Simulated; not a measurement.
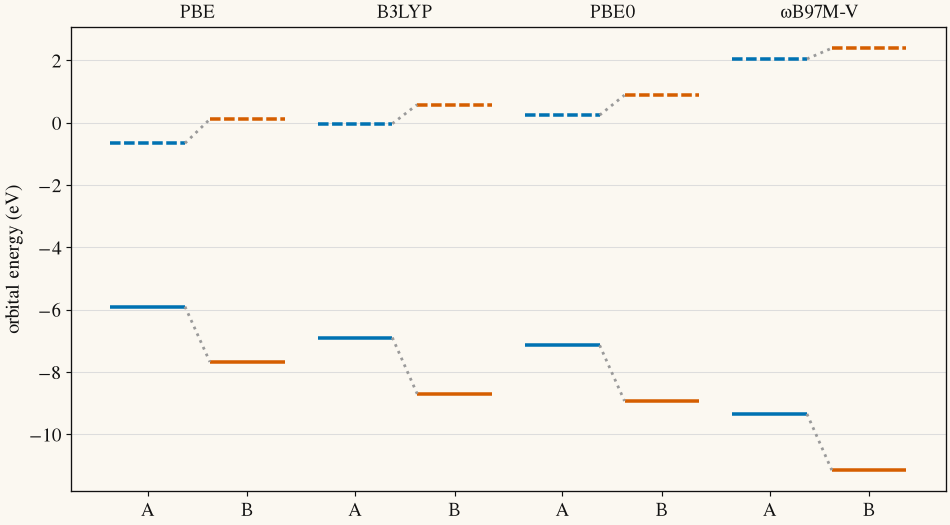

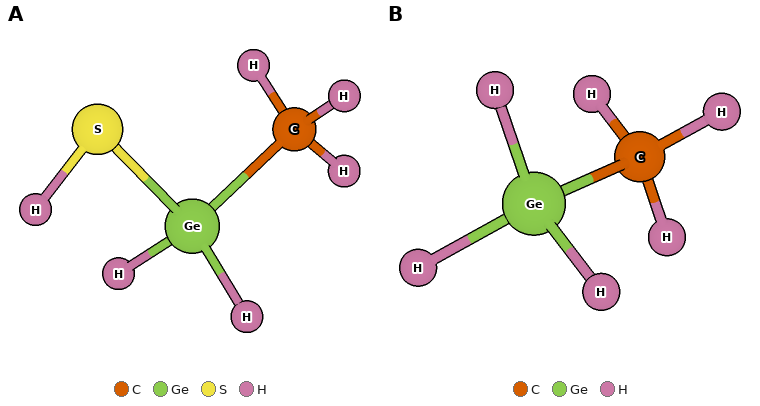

One change: A, CH₆GeS (SMILES [CH3][GeH2][SH]), becomes B, CH₆Ge (SMILES [CH3][GeH3]). SH on Ge is replaced by H. HOMO (solid) and LUMO (dashed) computed in def2-TZVPP at PBE0-D4/def2-TZVP geometries, both minima by their frequencies, gas phase. Empty levels above zero depend strongly on the basis.

What does the change do to HOMO and LUMO?

PBE: the HOMO falls by 1.77 eV, the LUMO rises by 0.77 eV, and the separation goes from 5.24 to 7.79 eV. B3LYP: the HOMO falls by 1.81 eV, the LUMO rises by 0.61 eV, and the separation goes from 6.86 to 9.28 eV. PBE0: the HOMO falls by 1.79 eV, the LUMO rises by 0.64 eV, and the separation goes from 7.38 to 9.81 eV. ωB97M-V: the HOMO falls by 1.81 eV, the LUMO rises by 0.35 eV, and the separation goes from 11.39 to 13.54 eV.

Do the functionals agree on the effect?

They agree on the direction for both levels; the HOMO shift lies between −1.81 and −1.77 eV and the LUMO shift between 0.35 and 0.77 eV, while the separations themselves differ by up to 6.1 eV between functionals.
